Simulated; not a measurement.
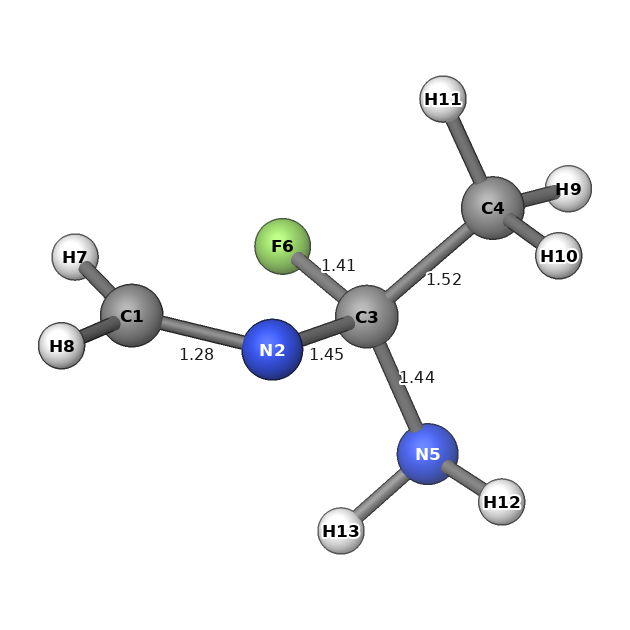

The numbers beside the sticks are distances in Å. Sticks don't show bond order. Computed geometry: PBE-D4/def2-SVP optimisation. No frequency run is at hand to confirm it as a minimum.

### Assign a bond order to each marked bond.

C1–N2 double; N2–C3 single; C3–C4 single; C3–N5 single; C3–F6 single.

### Write the SMILES.

C=N[C@@](C)(N)F

Time and hardware: the run behind this (13 atoms in its input) needed 24 s on 4 threads of Arm Neoverse V1. The host was shared, so the time is rough. The program was a development build.
